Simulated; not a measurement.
# States layer by layer in 2H-WSe₂ under Zr₂CS₂ MXene

The density of states of 2H-WSe₂ under Zr₂CS₂ MXene, projected onto the atoms of each layer (PBE-D3(BJ), 18 × 18 k-points in the plane). Symbols along the top name the layers, the dashed line is the Fermi level. The brightest or darkest 1 % of values share one colour.

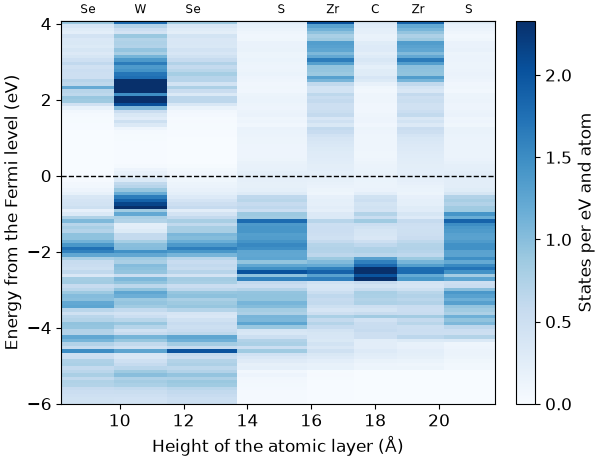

Within 1 eV of the Fermi level the W layer at 10.6 Å has the most states, 0.63 per eV and atom, and the Se layer at 9.0 Å the fewest, 0.11. Only some of the empty bands were computed, so the map stops below the last of them and may lack states near its top. Spin–orbit coupling is left out. Both sheets share one cell in the plane, so at least one of them is strained.

Cost of the run (SCF, bands and DOS, PBE-D3(BJ), Zr2WCSe2S2, 8 atoms, k-mesh 18×18×1, cutoff 420 eV): 39 s of wall time on 4 threads of Arm Neoverse V2, shared host.
